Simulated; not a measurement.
**Cl2H4OSi: density, localisation and related maps**

Input file:

```
crystal:
  periodic: [false, false, false]
  atoms:
    - {symbol: Si, position_ang: [0.115801, 0.133609, -0.689465]}
    - {symbol: Cl, position_ang: [0.062472, -2.069210, -0.794371]}
    - {symbol: H, position_ang: [1.469010, 0.248303, -1.245733]}
    - {symbol: H, position_ang: [-1.134093, 0.273700, -1.450316]}
    - {symbol: Cl, position_ang: [0.039291, 2.216705, 0.032656]}
    - {symbol: H, position_ang: [-0.290123, -1.107503, 1.349688]}
    - {symbol: O, position_ang: [0.036742, -0.218507, 1.133468]}
    - {symbol: H, position_ang: [-0.299002, 0.522802, 1.664174]}
basis:
  gaussian: {orbitals: def2-TZVPP}
hamiltonian: {xc: pbe0, dispersion: d4}
output: {orbitals: {seedname: orbitals}}
```

Launched as:

```sh
dft run in.yaml --threads 4 --pin off --events-out ev --progress --plain --max-ram 9574MiB
```

The reactant side of a reaction path; geometry: PBE0-D4/def2-TZVP.

Theory: RKS PBE0-D4/def2-TZVPP.

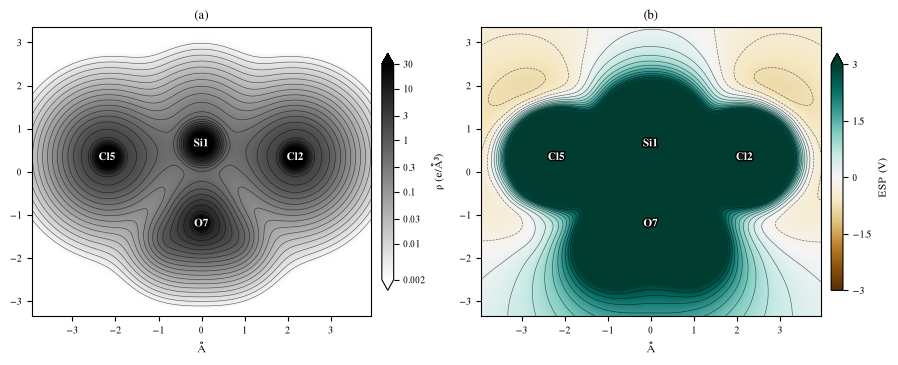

Figure 1. (a) total electron density; (b) molecular electrostatic potential on the plane of atoms Cl5, Si1 and O7.

> Read the bonding off the picture.

- The section cuts through Si, Cl and O sites.
- Si–O (1.86 Å): the density is about 0.72 e/Å³ at the midpoint.
- Si–Cl (2.21 Å): the density is about 0.7 e/Å³ at the midpoint, with its minimum of 0.52 e/Å³ about 0.8 Å from Si.
- In this plane, outside the dense part of the molecule, the potential is most negative (−0.8 V) near Cl2 and Cl5.

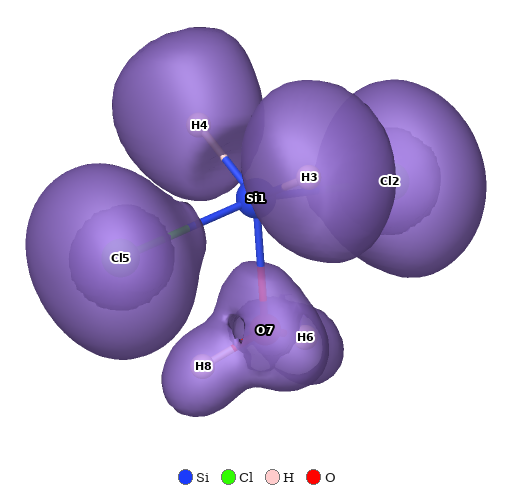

Figure 2. Isosurface of the electron localisation function at 0.75 (purple), seen at a tilt. Only the valence region is drawn (cores and ρ < 0.01 e/Å³ removed).

> What do the ELF domains correspond to?

The ELF exceeds this value in two regions around hydrogen nuclei, two regions on Cl in which the atom's valence shell and bonds are merged and one joined region spread over several atoms (H, O), in which their bonds and any lone pairs are merged. Along the contacts the grid gives the following. Si–O (1.86 Å): the ELF peaks at about 0.90 between the atoms: a polar covalent bond. Si–Cl (2.21 Å): the ELF peaks at about 0.85 between the atoms; a shared but strongly polarised pair.

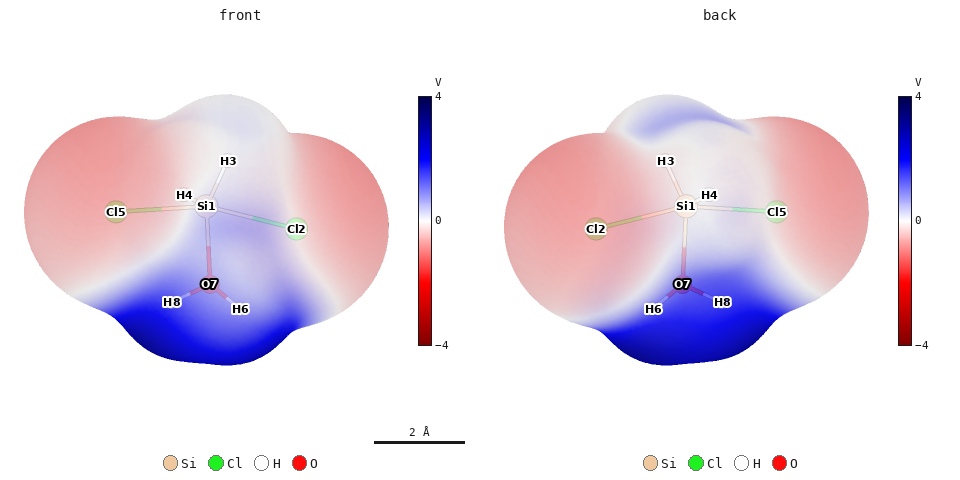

Figure 3. The molecular electrostatic potential painted on the density surface at 0.001 e/bohr³, seen from the front and from behind; the colour scale runs from red (negative) to blue (positive).

> Which sites attract a positive test charge, and which a negative one?

A positive charge is drawn to the negative regions and a negative charge to the positive ones. The most negative region (about −0.8 V, or −18 kcal/mol for a unit charge) lies over Cl2 and Cl5, the most positive (about +3.1 V, or +71 kcal/mol for a unit charge) over H6 and H8.

Timing: the PBE0-D4/def2-TZVPP run behind this (8 atoms in its input) took 4.3 s (wall time) on 4 threads of Intel Xeon at 2.5 GHz. The host was shared, and the program was a development build.
